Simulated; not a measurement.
# Current across vacuum gaps: Tc(0001) / 4.0 Å vacuum / Tc(0001) and others

The current across several gaps between the same faces, first Tc(0001) / 4.0 Å vacuum / Tc(0001).

Main program and level: unnamed code; plane-wave DFT, PBE, PAW files; density and current solved under bias between two reservoirs (Landauer), atoms on ideal sites.

## 1. The starting structure

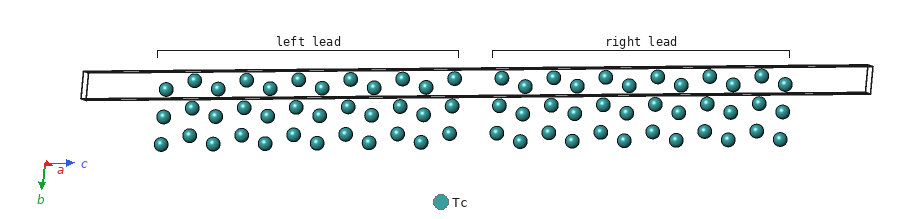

The starting structure, seen from the side, with the c axis across the page (technetium teal). 1×3×1 cells are drawn.

The cell holds 24 atoms: 24 Tc. Its edges and angles: a = 2.740 Å, b = 2.740 Å, c = 66.378 Å, α = 90.0°, β = 90.0°, γ = 120.0°. It derives from Tc. Regions: left lead, 12 atoms (12 Tc); right lead, 12 atoms (12 Tc). Vacuum lies along c.

## 2. The sweep at 4.0 Å

The density is solved on a 8×8 mesh with one point along the slab's normal, since vacuum closes the cell; the transmission takes a finer 18×18 mesh, because tunnelling weighs small parts of the zone. The current is taken at 300 K, and the energy step of 0.036 eV resolves that Fermi function; the density is filled with the wider smearing of 0.1 eV, which the coarser mesh needs. The outer part of each lead acts as a reservoir.

Input file input.yaml:

```yaml
crystal:
  lattice:
    - [2.74, 0.0, 0.0]
    - [-1.37, 2.3729096064, 0.0]
    - [0.0, 0.0, 66.378]
  atoms:
    - { symbol: Tc, position: [0.3333333333, 0.6666666667, 0.1054566272] }
    - { symbol: Tc, position: [0.6666666667, 0.3333333333, 0.1385850734] }
    - { symbol: Tc, position: [0.3333333333, 0.6666666667, 0.1717135195] }
    - { symbol: Tc, position: [0.6666666667, 0.3333333333, 0.2048419657] }
    - { symbol: Tc, position: [0.3333333333, 0.6666666667, 0.2379704119] }
    - { symbol: Tc, position: [0.6666666667, 0.3333333333, 0.2710988581] }
    - { symbol: Tc, position: [0.3333333333, 0.6666666667, 0.3042273042] }
    - { symbol: Tc, position: [0.6666666667, 0.3333333333, 0.3373557504] }
    - { symbol: Tc, position: [0.3333333333, 0.6666666667, 0.3704841966] }
    - { symbol: Tc, position: [0.6666666667, 0.3333333333, 0.4036126427] }
    - { symbol: Tc, position: [0.3333333333, 0.6666666667, 0.4367410889] }
    - { symbol: Tc, position: [0.6666666667, 0.3333333333, 0.4698695351] }
    - { symbol: Tc, position: [0.6666666667, 0.3333333333, 0.5301304649] }
    - { symbol: Tc, position: [0.3333333333, 0.6666666667, 0.5632589111] }
    - { symbol: Tc, position: [0.6666666667, 0.3333333333, 0.5963873573] }
    - { symbol: Tc, position: [0.3333333333, 0.6666666667, 0.6295158034] }
    - { symbol: Tc, position: [0.6666666667, 0.3333333333, 0.6626442496] }
    - { symbol: Tc, position: [0.3333333333, 0.6666666667, 0.6957726958] }
    - { symbol: Tc, position: [0.6666666667, 0.3333333333, 0.7289011419] }
    - { symbol: Tc, position: [0.3333333333, 0.6666666667, 0.7620295881] }
    - { symbol: Tc, position: [0.6666666667, 0.3333333333, 0.7951580343] }
    - { symbol: Tc, position: [0.3333333333, 0.6666666667, 0.8282864805] }
    - { symbol: Tc, position: [0.6666666667, 0.3333333333, 0.8614149266] }
    - { symbol: Tc, position: [0.3333333333, 0.6666666667, 0.8945433728] }
kpoints:
  mp_grid: { grid: [8, 8, 1] }
hamiltonian:
  xc: pbe
scf:
  occupations: { method: fermi_dirac, width: 0.1 }
  max_iter: 80
output:
  current_voltage:
    leads: [[5, 7], [17, 19]]
    bias: [0.4, 0.8]
    kmesh: [18, 18]
    de: 0.036
    electrode_ends: [11, 12]
  write_potential: true
  write_density: true
  volumetric_format: npy
  elf: true
```

On the command line:

```sh
$ dft run input.yaml --threads 4 --pin off --max-ram 15360MiB --backend cpu --events-out ev --progress --plain --runs-dir out
```

Numbers of over 12 decimals in the logs are rounded to 6 here.

The log of the run:

```text
Engine: dft, aarch64-unknown-linux-gnu
Pseudopotentials: kind: paw
Pseudopotential: Tc, paw, valence charge 15, recommended cutoff 500 eV (normal), Tc.paw
Functional definition: PBE
  parameter kappa = 0.804
  parameter beta = 0.066725
  exchange = pbe_x(kappa = kappa, mu = beta*pi^2/3)
  correlation = pbe_c(beta = beta)
Crystal: 24 atoms, lattice volume = 431.575 Å³
Basis set: ecut = 500 eV, 10635 PW (Γ)
Bands: 216, of which v1, the nominal top of the filled ones, is band 180 counted from 1 (179 counted from 0)
Symmetry: 12 space group operations
Space group: P-6m2 (ITA 187), of the structure as read, at distance tolerance 7.6e-5 Å
k-points: 10 of 64 (time reversal used)
Non-local potential: Tc, projectors of the file, l = 0: 3, l = 1: 3, l = 2: 2, l = 3: 2
PAW form: soft (Blöchl's): semilocal exchange-correlation on the pseudo side does not see the compensation charge
PAW one-centre angular grid: Tc, 590 points (default); XC on 64 Gauss nodes
Initial density: superposition of atomic densities (neutral atoms: chi_scale 0, normalization atom)
Initial wavefunctions: pseudopotential atomic-orbital guess
Functional: x = pbe(κ = 0.804, μ = 0.219515), c = pbe(β = 0.066725)
SCF iter   1: F=—  HF=-129558.110863 eV  |F-HF|=—  |Δ(HF+E_count)|=         —  Δρ=5.95e-2  dr2=3.46e2  ethr=3.10e-3  ⟨swp⟩=6.6  Hψ=8021  notcnv=0  defer=3
preconditioner: auto → LDOS  [metal: Δε(μ)=0.036 eV  Ē_g=4.611 eV  σ=0.100 eV  W_gap=0.09  n_scr=54 (ndim 8)  ℏωp=23.2 eV  f_vac=0.161  D(μ)=20.07/eV (n_scr^D=210)  β→1.0]
SCF iter   2: F=—  HF=-129551.070590 eV  |F-HF|=—  |Δ(HF+E_count)|=    7.04e0  Δρ=3.09e-2  dr2=6.79e1  ethr=3.10e-3  ⟨swp⟩=3.6  Hψ=4925  notcnv=0  defer=28
SCF iter   3: F=—  HF=-129549.791994 eV  |F-HF|=—  |Δ(HF+E_count)|=    1.28e0  Δρ=7.83e-3  dr2=2.57e0  ethr=3.10e-3  ⟨swp⟩=3.1  Hψ=3339  notcnv=0  defer=28
SCF iter   4: F=—  HF=-129549.719590 eV  |F-HF|=—  |Δ(HF+E_count)|=   7.24e-2  Δρ=2.70e-3  dr2=3.35e-1  ethr=7.13e-4  ⟨swp⟩=2.6  Hψ=3452  notcnv=0  defer=19
SCF iter   5: F=—  HF=-129549.706255 eV  |F-HF|=—  |Δ(HF+E_count)|=   1.33e-2  Δρ=8.40e-4  dr2=5.28e-2  ethr=9.30e-5  ⟨swp⟩=2.0  Hψ=2828  notcnv=0  defer=19
SCF iter   6: F=—  HF=-129549.705277 eV  |F-HF|=—  |Δ(HF+E_count)|=   9.78e-4  Δρ=2.40e-4  dr2=1.35e-3  ethr=1.47e-5  ⟨swp⟩=1.9  Hψ=2600  notcnv=0  defer=19
SCF iter   7: F=—  HF=-129549.705020 eV  |F-HF|=—  |Δ(HF+E_count)|=   2.57e-4  Δρ=6.12e-5  dr2=7.41e-5  ethr=3.75e-7  ⟨swp⟩=2.0  Hψ=3143  notcnv=0  defer=19
SCF iter   8: F=—  HF=-129549.707368 eV  |F-HF|=—  |Δ(HF+E_count)|=   2.35e-3  Δρ=2.21e-5  dr2=8.11e-6  ethr=2.06e-8  ⟨swp⟩=2.2  Hψ=3566  notcnv=0  defer=19
SCF iter   9: F=—  HF=-129549.707368 eV  |F-HF|=—  |Δ(HF+E_count)|=   1.58e-7  Δρ=6.54e-6  dr2=4.38e-7  ethr=2.25e-9  ⟨swp⟩=2.1  Hψ=2923  notcnv=0  defer=19
SCF iter  10: F=-129549.707368 eV  HF=-129549.707368 eV  |F-HF|=2.09e-8  |Δ(HF+E_count)|=   2.52e-8  Δρ=1.64e-6  dr2=2.87e-8  ethr=2.78e-11  ⟨swp⟩=8.0  Hψ=6898  notcnv=0
SCF 1 converged in 10 iterations: F = -129549.707368 eV  dr2 = 2.87e-8
  greatest PAW one-centre occupation: 0.990 electrons in one spin orbital (limit 2), on the Tc atom at site 15 (counted from 0), in its partial waves of l = 0
bias +0 V, iteration  1: dr2 2.41e-1 eV, mean Fermi level 16.9231 eV
bias +0 V, iteration  2: dr2 2.27e-3 eV, mean Fermi level 16.9249 eV
bias +0 V, iteration  3: dr2 9.79e-5 eV, mean Fermi level 16.9251 eV
bias +0 V, iteration  4: dr2 4.22e-6 eV, mean Fermi level 16.9251 eV
bias +0 V, iteration  5: dr2 1.44e-7 eV, mean Fermi level 16.9252 eV
bias +0 V, iteration  6: dr2 1.64e-8 eV, mean Fermi level 16.9252 eV
bias +0.4 V, iteration  1: dr2 4.50e2 eV, mean Fermi level 16.9282 eV
bias +0.4 V, iteration  2: dr2 1.48e1 eV, mean Fermi level 16.9239 eV
bias +0.4 V, iteration  3: dr2 4.15e-1 eV, mean Fermi level 16.9268 eV
bias +0.4 V, iteration  4: dr2 1.25e-3 eV, mean Fermi level 16.9271 eV
bias +0.4 V, iteration  5: dr2 1.24e-4 eV, mean Fermi level 16.9271 eV
bias +0.4 V, iteration  6: dr2 3.37e-5 eV, mean Fermi level 16.9270 eV
bias +0.4 V, iteration  7: dr2 3.94e-6 eV, mean Fermi level 16.9270 eV
bias +0.4 V, iteration  8: dr2 2.38e-7 eV, mean Fermi level 16.9271 eV
bias +0.4 V, iteration  9: dr2 9.37e-9 eV, mean Fermi level 16.9271 eV
bias +0.8 V, iteration  1: dr2 1.22e-2 eV, mean Fermi level 16.9284 eV
bias +0.8 V, iteration  2: dr2 2.50e-3 eV, mean Fermi level 16.9292 eV
bias +0.8 V, iteration  3: dr2 2.24e-4 eV, mean Fermi level 16.9293 eV
bias +0.8 V, iteration  4: dr2 3.75e-5 eV, mean Fermi level 16.9293 eV
bias +0.8 V, iteration  5: dr2 1.00e-6 eV, mean Fermi level 16.9293 eV
bias +0.8 V, iteration  6: dr2 3.01e-8 eV, mean Fermi level 16.9293 eV
transmission: 160 of 1591 steps passed
transmission: 319 of 1591 steps passed
[...]
transmission: 1591 of 1591 steps passed
WARN: The output density's exchange-correlation potential varies sharply where the density is thin. Do not read a vacuum level from v_tot or v_xc, or from such a field of the output density. On a cell that repeats whose density bears no net charge and no dipole along the vacuum's axis use v_es (v_loc + v_h of the components); under efield.dipole_correction with no amplitude use v_es + v_field, which holds any externa [...]
SCF converged after 10 iterations
Free energy (F): -129549.707368 eV
Harris-Foulkes:  -129549.707368 eV  (|F-HF|=2.09e-8)
Internal energy: -129548.905473 eV  (E = F + TS)
E sigma→0 (E₀):  -129549.306420 eV
Entropy (-TS):   -0.801895 eV (-33.412 meV/atom)
Fermi energy:    16.917798 eV
--- Per-component energies (eV) ---
  E_band       = -3126.660649
  E_kinetic    = 14963.023161
  E_local      = -581141.328893  (includes V_loc(G=0)·N_el)
  E_nonlocal   = 6865.774246
  E_hartree    = 283073.427707
  E_xc         = -5743.847682
  E_vxc        = -7073.468553  (∫ρ·V_xc dr)
  E_paw        = -78678.325572  (= ΣΔE_a)
  E_vpaw       = -2887.509751  (= ΣTr[D̂ρ^β])
  E_aug_tail   = -0.000711  (compensation charges beyond the density's cutoff)
  E_ewald      = 231112.372270
  E_smearing   = -0.801895  (= −TS)
  E_closure    = 0.000000  (closes the sum)
  Σ components = -129549.707368   (vs F -129549.707368, Δ=0.00e0)
--- Band table (eV; the first three rows and the last of 10) ---
  k-point 0: bands = [... 176 lower, 15.9168, 15.9168, 15.9175, 15.9175, 16.0235, 16.0235, 16.0237, 16.0237, ... 32 higher]
  k-point 1: bands = [... 176 lower, 16.0379, 16.0629, 16.0642, 16.1034, 16.1078, 16.2002, 16.2014, 16.2467, ... 32 higher]
  k-point 2: bands = [... 176 lower, 16.3812, 16.3828, 16.4765, 16.4787, 16.7148, 16.7175, 16.9447, 16.9528, ... 32 higher]
  k-point 9: bands = [... 176 lower, 16.7745, 16.7811, 16.8733, 16.8814, 17.0466, 17.0580, 17.3672, 17.3846, ... 32 higher]
--- Current–voltage curve ---
  leads      : [5, 7] from 7.00 to 31.19 and [17, 19] from 35.19 to 59.38 Å, reservoirs outside 22.39 and 43.98
  electrodes : end at 31.19 and 35.19 Å
  density    : 354 bands, filled at a thermal energy of 1.000e-1 eV; current at 300 K
  bias (V)   current (A)   every other point   every other energy   edges, levels   drop (V)   electrons moved   misfit (meV)   iterations
        +0      0.0000e0            0.0000e0             0.0000e0        0.0000e0     +0.000            0.00e0           42.1   6
      +0.4     5.4064e-6           4.8594e-6            5.3860e-6       4.2911e-8     +0.344           2.83e-3           63.0   9
      +0.8     1.1159e-5           9.3853e-6            1.1172e-5       8.2282e-8     +0.682           7.16e-3           81.7   6
  At 0 V the conductance is 1.8340e-5 S, 2.8207e14 S/m².
```

Wall time 14 min (4 threads of Arm Neoverse V1, shared host); peak memory 5 GiB; 45 min of CPU time.

Numbers from this step:

```
free energy                               : -129549.7074 eV
energy at zero smearing                   : -129549.3064 eV
Fermi energy                              : 16.92 eV
conductance at 0 V                        : 2.82e14 S/m²
conductance at 0 V per cell               : 0.2367 G₀
current at 0.4 V                          : 5.41e-6 A
voltage drop at 0.4 V                     : 0.3437 V
current at 0.8 V                          : 1.12e-5 A
voltage drop at 0.8 V                     : 0.6822 V
cell area                                 : 6.502 Å²
I/V at the lowest positive bias, per cell : 0.1744 G₀
```

Cell area 6.502 Å². The current through one cell, I by bias:

| bias (V) | current through one cell, I (μA) |
| --- | --- |
| 0.000 | 0 |
| 0.400 | 5.41 |
| 0.800 | 11.2 |

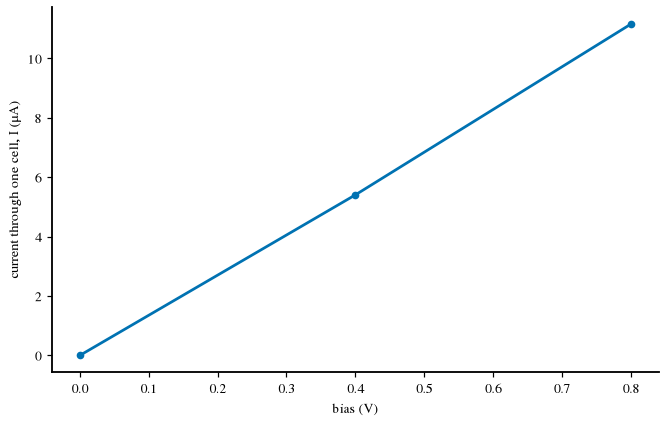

Current through one cell, I against bias.

Curves for up to five of the biases; the window between the two Fermi levels is ±V/2. Transmission per spin, zone mean against energy, zero at the mean Fermi level; read off at these points:

| energy (eV) | 0 V | 0.4 V | 0.8 V |
| --- | --- | --- | --- |
| -0.684 | - | - | 0.145 |
| -0.540 | - | - | 0.126 |
| -0.396 | - | 0.180 | 0.177 |
| -0.216 | 0.181 | 0.195 | 0.229 |
| -0.108 | 0.251 | 0.183 | 0.148 |
| -0.072 | 0.230 | 0.159 | 0.136 |
| 0.000 | 0.230 | 0.171 | 0.137 |
| 0.072 | 0.291 | 0.172 | 0.161 |
| 0.216 | 0.291 | 0.193 | 0.201 |
| 0.252 | 0.323 | 0.258 | 0.173 |
| 0.396 | - | 0.235 | 0.207 |
| 0.540 | - | - | 0.238 |
| 0.684 | - | - | 0.209 |

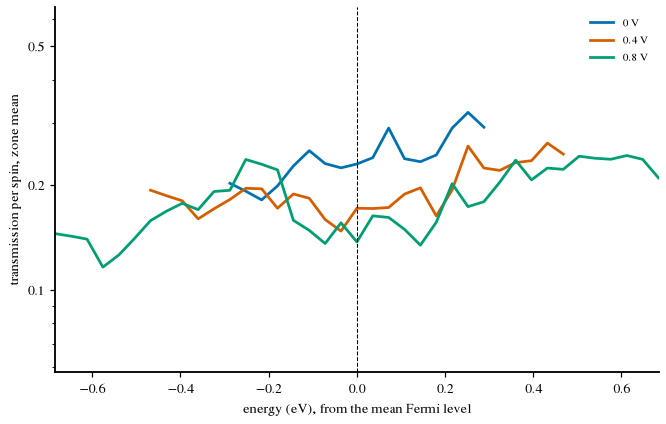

Transmission per spin, zone mean, plotted against energy.

The open channels of the leads at 0 V, zone mean by energy, zero at the Fermi level:

| energy (eV) | channels left | channels right |
| --- | --- | --- |
| -0.288 | 1.53 | 1.53 |
| -0.252 | 1.60 | 1.60 |
| -0.216 | 1.43 | 1.43 |
| -0.180 | 1.43 | 1.43 |
| -0.144 | 1.52 | 1.52 |
| -0.108 | 1.46 | 1.46 |
| -0.072 | 1.47 | 1.47 |
| -0.036 | 1.51 | 1.51 |
| 0.000 | 1.51 | 1.51 |
| 0.036 | 1.51 | 1.51 |
| 0.072 | 1.56 | 1.56 |
| 0.108 | 1.49 | 1.49 |
| 0.144 | 1.40 | 1.40 |
| 0.180 | 1.51 | 1.51 |
| 0.216 | 1.41 | 1.41 |
| 0.252 | 1.45 | 1.45 |
| 0.288 | 1.38 | 1.38 |

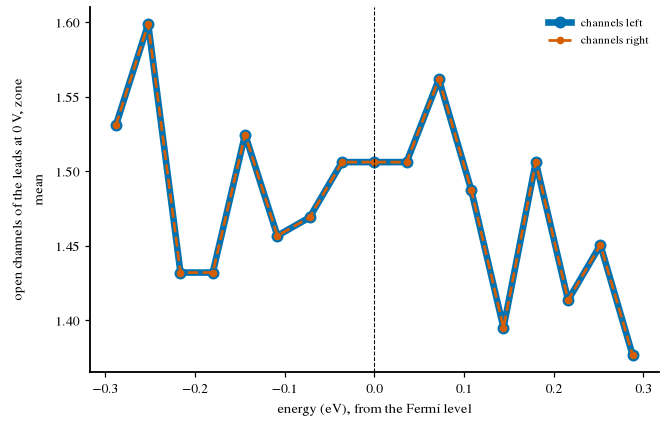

Open channels of the leads at 0 V, zone mean, plotted against energy.

The Hartree potential energy less that at 0 V, planar mean by z:

| z (Å) | 0.4 V (eV) | 0.8 V (eV) |
| --- | --- | --- |
| 0 | 0.00233 | 0.00217 |
| 5 | 0.189 | 0.378 |
| 10 | 0.202 | 0.404 |
| 15 | 0.194 | 0.389 |
| 20 | 0.184 | 0.368 |
| 25 | 0.168 | 0.331 |
| 30 | 0.141 | 0.277 |
| 35 | -0.127 | -0.250 |
| 40 | -0.166 | -0.331 |
| 45 | -0.175 | -0.350 |
| 50 | -0.189 | -0.378 |
| 55 | -0.197 | -0.394 |
| 60 | -0.199 | -0.397 |
| 65 | -0.0514 | -0.105 |

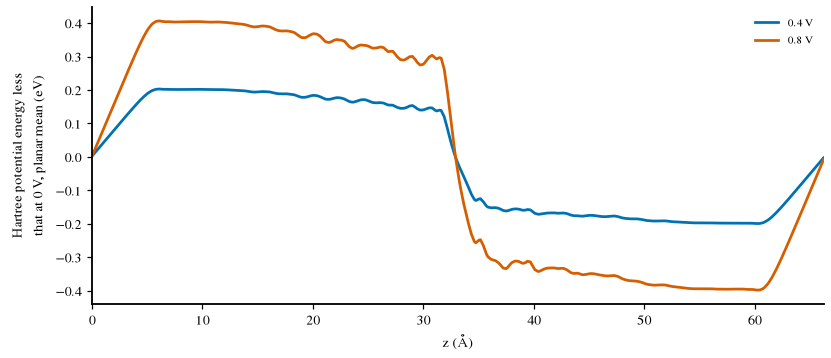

Hartree potential energy less that at 0 V, planar mean against z.

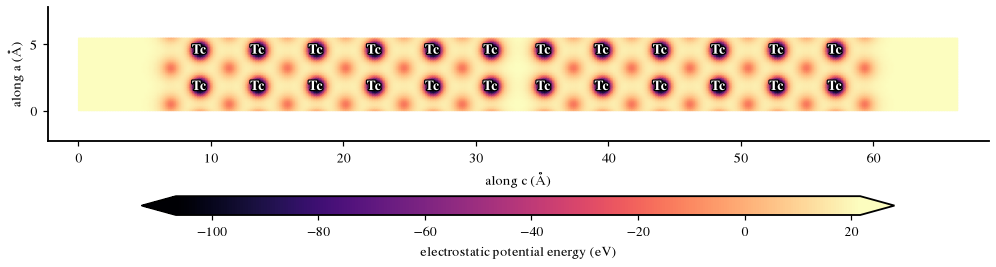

Electrostatic potential energy in the ca plane at fractional y = 0.333, with atoms of Tc within 0.2 Å of it. With pseudopotentials it is smooth inside the atoms' cores, unlike the true potential.

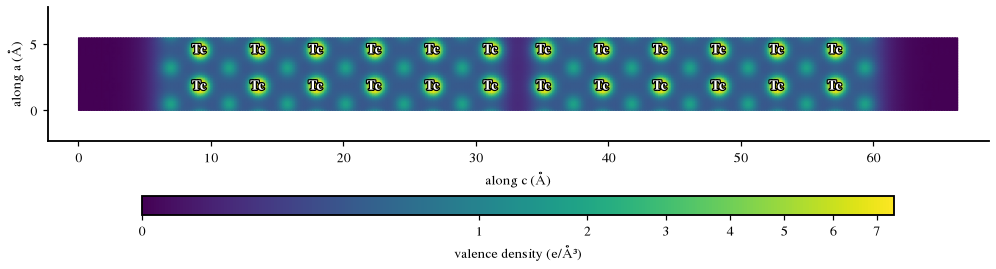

Valence density in the ca plane at fractional y = 0.333, with atoms of Tc within 0.2 Å of it. It is the smooth field of the valence electrons, not physical close to the nuclei. The colour scale is stretched toward low values.

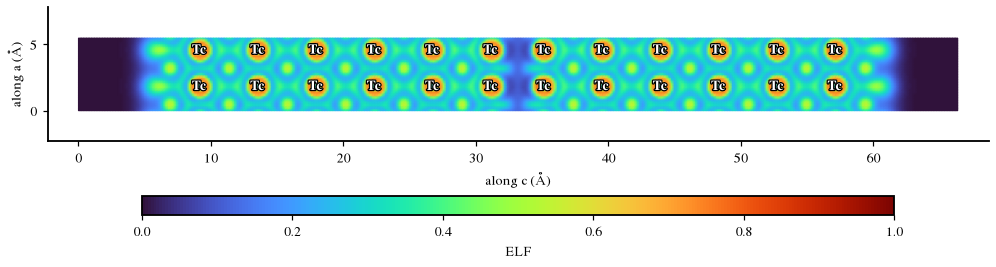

ELF in the ca plane at fractional y = 0.333, with atoms of Tc within 0.2 Å of it. It is the smooth field of the valence electrons, not physical close to the nuclei.

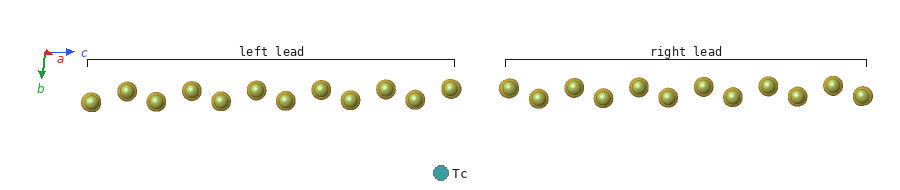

Surface of ELF = 0.69.

I/V at 0.4 V is 0.1744 G0 per cell. The conductance at 0 V is 1.4 times that: the 0 V transmission averaged over ±0.2 eV is 0.24; the step from there to 0.17 is the change of the transmission under bias.

By hand: at 0.8 V the transmission averages 0.179 per spin between −V/2 and V/2, so I ≈ G0 T V = 7.748×10⁻⁵ S × 0.179 × 0.8 V = 1.1e-5 A, against 1.1e-5 A from the program's sum.

[end of part 1 of 2]

[Logs are printed without paths, hosts, clocks, repeated set-up lines and the standing remarks that a program may print on its own settings, such as how far it seeks lower states.]

[Hosts, paths, dates, database ids (printed as entryN), source tags and the programs' standing remarks are cut or masked in the printed files.]
